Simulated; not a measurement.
# 1T-MgCl₂ 6 layers: electron bands

1T-MgCl₂ 6 layers; a = 3.623 Å in the plane. These bands were computed with PBE (a plane-wave cutoff of 420 eV and 18 × 18 × 1 k-points). Zero is the top of the valence band.

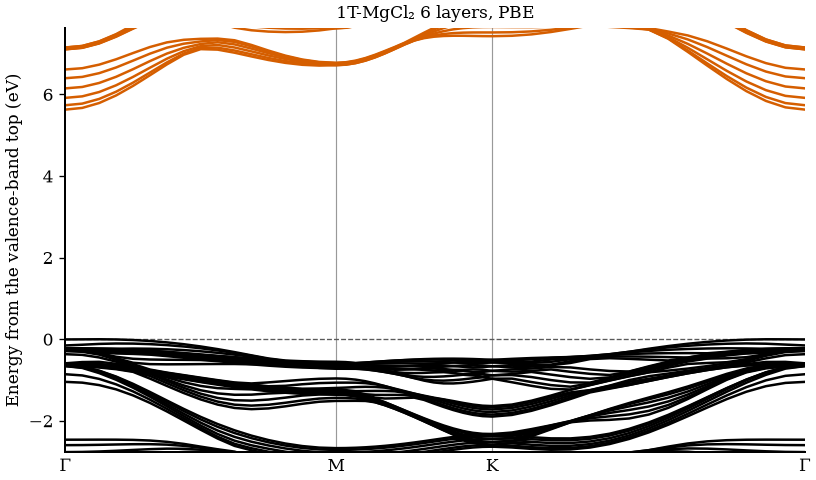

## Questions

1. Where on the path does the valence band peak?
2. Where is the bottom of the conduction band?
3. Is the gap on this path direct, and how large is it?

## Answers

1. Between Γ and M (about 12 % of the way from Γ).
2. At Γ.
3. It is indirect, but only by 4 meV: 5.63 eV.

Gaps from PBE tend to fall short of measured ones, often by a third or more.

Measured cost: 1.9 min on 4 threads of Arm Neoverse V2, shared host (SCF, bands and DOS, PBE-D3(BJ), MgCl2, 18 atoms, k-mesh 18×18×1, cutoff 420 eV).
